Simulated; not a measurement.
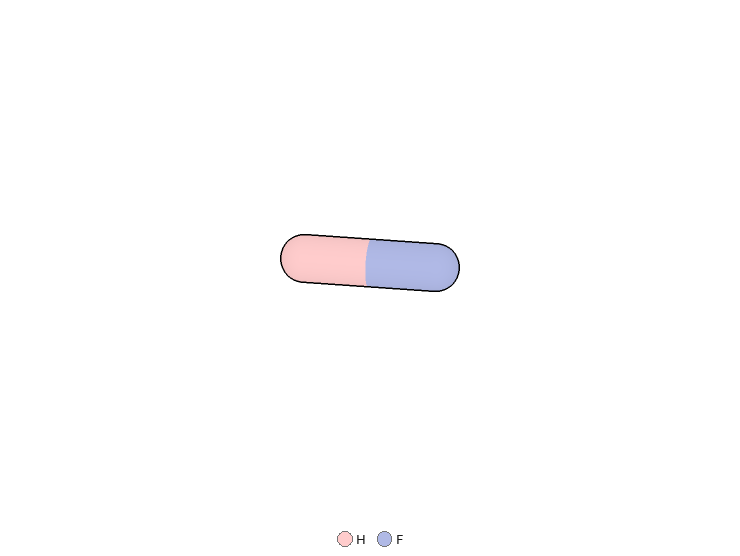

The geometry was computed by an optimisation with PBE0-D4/def2-TZVP. Method: RKS PBE0-D4/def2-TZVP.

> What is the dipole moment?

1.93 D.

> What is the harmonic zero-point energy?

24.8 kJ/mol.

Timing: the PBE0-D4/def2-TZVP vibrational analysis behind this (2 atoms in its input) took 0.8 s of wall time on 2 threads (processor not recorded). The program was a development build.
